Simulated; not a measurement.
# PtC: crystal structure

PtC (space group Pm3̄m, No. 221), a = 2.772 Å. The picture shows the structure after relaxing cell and atoms with PBEsol.

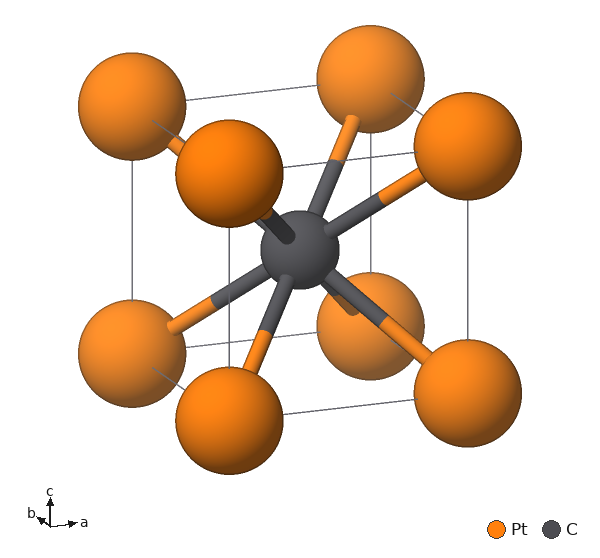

The picture shows more atoms than one cell owns: a corner is shared by eight cells, an edge by four and a face by two. That gives:

| element | place | drawn | share of each | atoms |
| --- | --- | --- | --- | --- |
| Pt | at a corner | 8 | 1/8 | 1 |
| C | inside | 1 | 1 | 1 |

So the cell holds 1 Pt and 1 C, which is one formula unit of PtC.

Its volume is 21.29 Å³ and the atoms in it weigh 207.09 u, so the density is 207.09 × 1.6605 / 21.29 = 16.15 g/cm³.

The structure was constructed for the calculation and doesn't come from an experiment.

Run time: 2.3 s on 4 threads of Arm Neoverse V2, shared host (cell relaxation, PBEsol, PtC, 2 atoms, k-mesh 14×14×14, cutoff 420 eV).
